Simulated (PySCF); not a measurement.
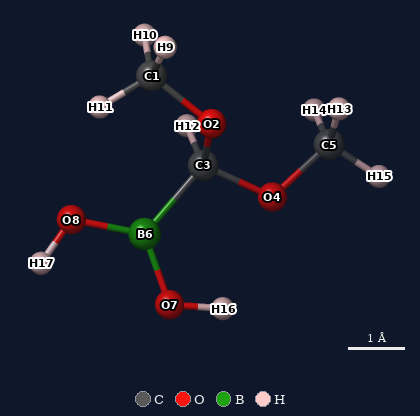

Figure 1. The structure (ball-and-stick view, seen at a tilt; atoms are numbered from 1 in the order of the input).

# Run report: C3H9BO4, NMR shielding calculation

C3H9BO4, SMILES COC(OC)B(O)O, computed with GIAO OLYP/ANO-RCC-VDZP NMR shielding, non-relativistic, gas phase (PySCF 2.14.0).

The geometry comes from this level: GFN2-xTB. It belongs to a series of runs on one base structure; here: OLYP/ANO-RCC-VDZP; level_shift 0.3; conv 1e-06. Figures and captions count atoms from 1; the log counts them from 0 in places.

## Input file
```
{"job": {"kind": "nmr", "xc": "OLYP", "basis": "ANO-RCC-VDZP", "pop": false, "scf": {"level_shift": 0.3, "conv": 1e-06}}, "charge": 0, "multiplicity": 1}
C     -1.231747    -1.252775     1.252342
O     -0.346668    -1.104076     0.175739
C      0.162240     0.223296     0.030756
O      1.246769     0.180858    -0.855740
C      2.340674    -0.591291    -0.399249
B     -0.921229     1.261807    -0.605610
O     -0.763276     1.709086    -1.866898
O     -1.966660     1.667140     0.136335
H     -1.530021    -2.299517     1.255581
H     -0.740355    -1.006026     2.202777
H     -2.112110    -0.612834     1.138180
H      0.514734     0.554369     1.033556
H      2.044624    -1.630353    -0.241673
H      2.738564    -0.181346     0.536508
H      3.098913    -0.535184    -1.177444
H      0.014051     1.356669    -2.304659
H     -2.555499     2.272208    -0.320412
```

The first line tells a small driver script what to run in PySCF; the rest is the geometry in Å.

Machine: 1 CPU thread, shared host.

Launch command:
```bash
OMP_NUM_THREADS=1 python <driver script> task.json out
```

## The program's output
```
final grid: 138016 points
cycle   1  E = -445.2432909642  dE =  1.049e+00  |g| = 1.198e+00  |ddm| = 5.566e+00
cycle   2  E = -445.2137585052  dE =  2.953e-02  |g| = 1.374e+00  |ddm| = 1.818e+00
cycle   3  E = -445.5187473960  dE = -3.050e-01  |g| = 3.659e-01  |ddm| = 6.132e-01
cycle   4  E = -445.5435599846  dE = -2.481e-02  |g| = 8.784e-02  |ddm| = 2.055e-01
cycle   5  E = -445.5452208069  dE = -1.661e-03  |g| = 1.789e-02  |ddm| = 8.480e-02
cycle   6  E = -445.5453040239  dE = -8.322e-05  |g| = 4.944e-03  |ddm| = 2.545e-02
cycle   7  E = -445.5453121396  dE = -8.116e-06  |g| = 1.927e-03  |ddm| = 1.010e-02
cycle   8  E = -445.5453135186  dE = -1.379e-06  |g| = 6.618e-04  |ddm| = 4.499e-03
cycle   9  E = -445.5453137773  dE = -2.587e-07  |g| = 3.693e-04  |ddm| = 2.226e-03
level shift removed, Fock matrix diagonalised once more
converged SCF energy = -445.5453137773

GIAO shielding tensors (ppm)
atom      isotropic    diamagn.    paramagn.     s11        s22        s33       span
  0 C      131.843     237.215    -105.372    102.708    109.477    183.345     80.637
  1 O      275.942     393.713    -117.771    218.379    274.694    334.753    116.374
  2 C       80.886     243.800    -162.915     56.853     79.486    106.317     49.464
  3 O      255.427     392.807    -137.380    208.707    265.856    291.719     83.012
  4 C      129.198     236.274    -107.076     90.667    112.586    184.341     93.674
  5 B       78.949     200.906    -121.957     64.188     76.247     96.411     32.223
  6 O      217.987     381.639    -163.652    108.898    246.605    298.458    189.560
  7 O      222.770     371.369    -148.599    137.796    253.579    276.935    139.139
  8 H       27.974      29.451      -1.477     24.346     25.822     33.753      9.407
  9 H       28.601      30.401      -1.800     24.790     26.762     34.252      9.461
 10 H       27.852      29.833      -1.981     23.165     27.726     32.666      9.501
 11 H       27.441      33.718      -6.277     25.210     28.059     29.053      3.843
 12 H       27.410      30.198      -2.789     22.867     26.286     33.076     10.208
 13 H       28.733      29.901      -1.168     25.534     26.166     34.498      8.964
 14 H       28.098      29.142      -1.044     24.167     26.238     33.888      9.721
 15 H       25.836      35.825      -9.988     17.984     25.314     34.211     16.226
 16 H       27.358      32.791      -5.432     21.789     22.330     37.956     16.167
```

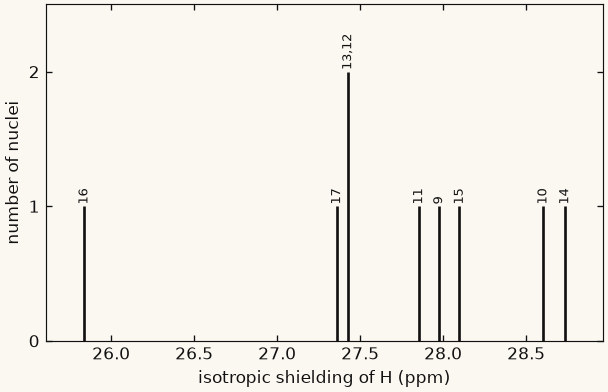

Figure 2. Isotropic shieldings of the hydrogen nuclei in this fixed geometry, labelled by atom number; shielding grows to the right, so chemical shift grows to the left. The least shielded is H16 (25.8 ppm), the most shielded H14 (28.7 ppm).

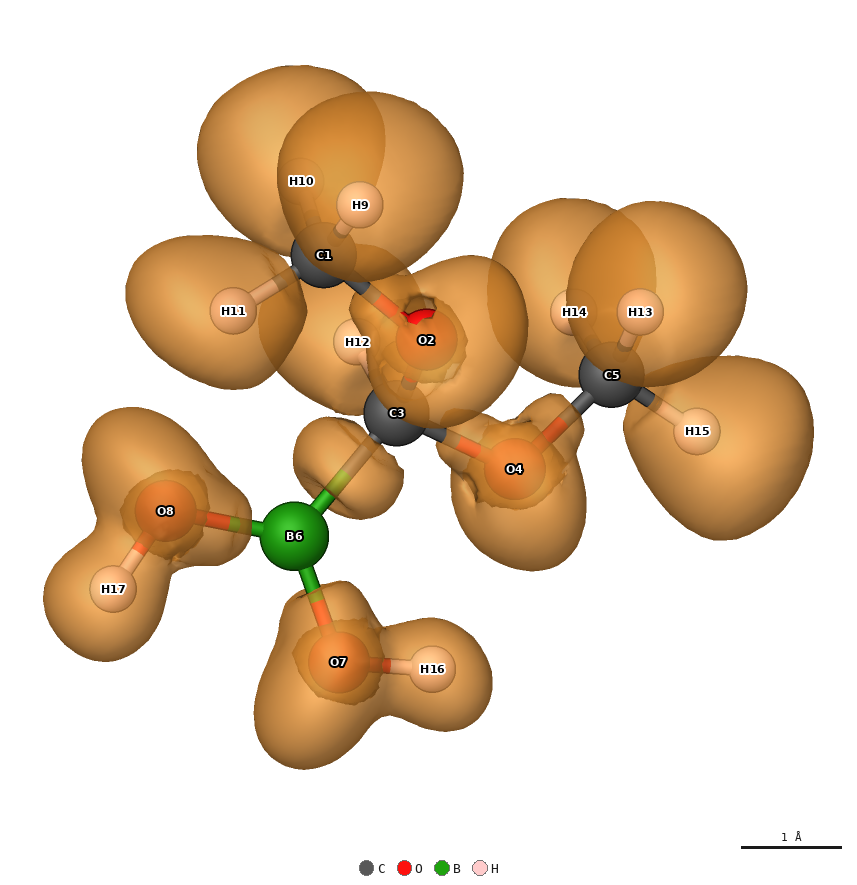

Figure 3. Isosurface of the electron localisation function at 0.75 (orange), seen at a tilt. Core shells and regions of very low density are left out. Values along the shortest contacts:

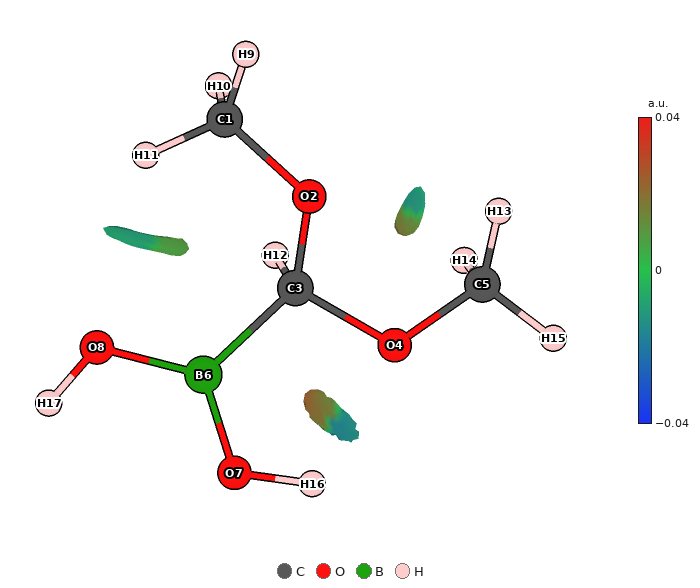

Figure 4. Non-covalent interaction (NCI) plot: the surface where the reduced density gradient is 0.5, for densities under 0.05 a.u., coloured by sign(λ₂)ρ; seen at a tilt. H16···O4 (2.2 Å): a hydrogen bond (blue, attractive)

## Results in brief

```tsv
quantity	value
outcome	converged
total energy	−445.545314 hartree
HOMO	−5.40 eV
LUMO	−0.52 eV
dipole moment	0.69 D
isotropic shielding, C	80.9 to 131.8 ppm
isotropic shielding, O	218.0 to 275.9 ppm
isotropic shielding, B	78.9 ppm
isotropic shielding, H	25.8 to 28.7 ppm
wall time	97 s
peak memory	0.66 GiB
```

## Notes

Settings chosen away from the usual ones: OLYP/ANO-RCC-VDZP; level_shift 0.3; conv 1e-06.

Hardware: one thread of Arm Neoverse V1. The machine was shared with other jobs.
